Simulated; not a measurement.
Consider TiO2 (1T sheet).

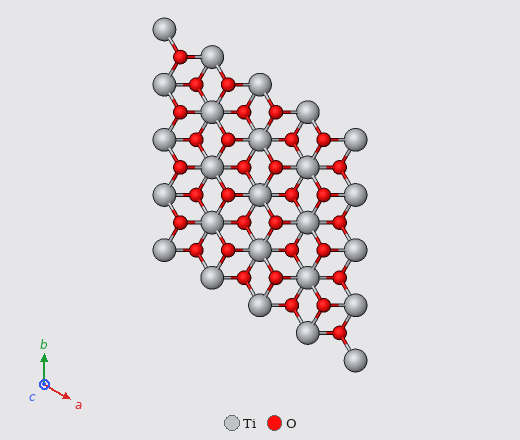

The structure (titanium light grey, oxygen red). 4×4×1 cells are drawn. Some periodic images of atoms are drawn too.

The cell holds 3 atoms: 1 Ti and 2 O. Cell: a = 2.958 Å, b = 2.958 Å, c = 28.557 Å, α = 90.0°, β = 90.0°, γ = 120.0°. Vacuum lies along c.

```xyz
3
Lattice="0.0000 2.0914 2.0914 2.0914 -2.0914 0.0000 16.4876 16.4876 -16.4876" Properties=species:S:1:pos:R:3
Ti    5.3055    5.3055   -5.3055
O     7.2544    5.1630   -5.1630
O     5.4480    5.4480   -3.3566
```

The structure was relaxed with PBEsol. The structure was generated from a model, not taken from a measurement. The runs that relaxed it are not among those shown. The program's search for lower electronic states was switched off, so nothing shows that the state found is the lowest. PAW set soft_2, made with PBE.

A constrained-RPA run (non-magnetic PBEsol; Ti d, bands c1 to c5, 6×6×1 mesh, medium accuracy) builds 5 functions on bands 4.4 eV wide, with 0.0 electrons in the window. The bare on-site interaction is 15.9 eV and the bare J 0.52 eV.

**Question.** What U and J survive the screening?

On the Ti d shell, U = 4.50 eV (28 % of the bare value), U′ = 3.68 eV, J = 0.39 eV.

The parent state is non-magnetic and the interaction static (zero frequency); U depends on the window and the orbitals, so it belongs to this model alone.

The run (SCF and constrained RPA, PBEsol, TiO2, 3 atoms, k-mesh 9×9×1, cutoff 420 eV, screening k-mesh 6×6×1) took 38 s on 8 threads of Arm Neoverse V2, shared host.

[Paths, hosts, dates, memory and timing lines, banners, echoed tables and standing remarks are left out of the program output.]

[Logs are printed without paths, hosts, clocks, repeated set-up lines and the standing remarks that a program may print on its own settings, such as how far it seeks lower states.]

[Runs of the session that timed out or met a known fault of the program may be left out.]

[Hosts, paths, dates, database ids (printed as entryN), source tags and the programs' standing remarks are cut or masked in the printed files.]
